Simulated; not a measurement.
# Ga₂S₂ 5 layers from above and from the side

Ga₂S₂ 5 layers; a = 3.592 Å in the plane. This is the relaxed structure, by PBE with D3(BJ) dispersion.

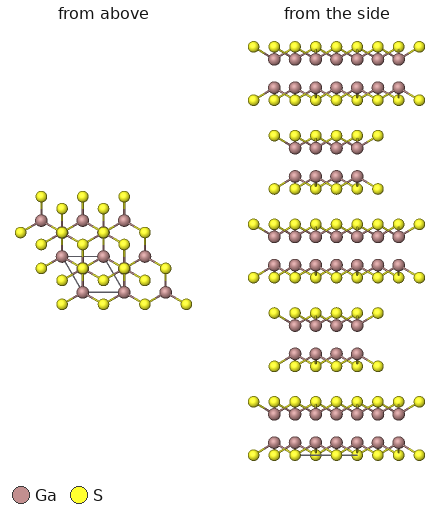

Ten layers lie on one another. The gap between them, from the highest nuclei of one to the lowest of the next, measures 2.45 or 3.07 Å, and no bonds cross it. Atoms on its two sides lie straight above one another. Each Ga has three S neighbours, 2.34 Å away.

Measured cost: 26 min on 4 threads of Arm Neoverse N1, shared host (cell relaxation, PBE-D3(BJ), GaS, 20 atoms, k-mesh 12×12×1, cutoff 420 eV).
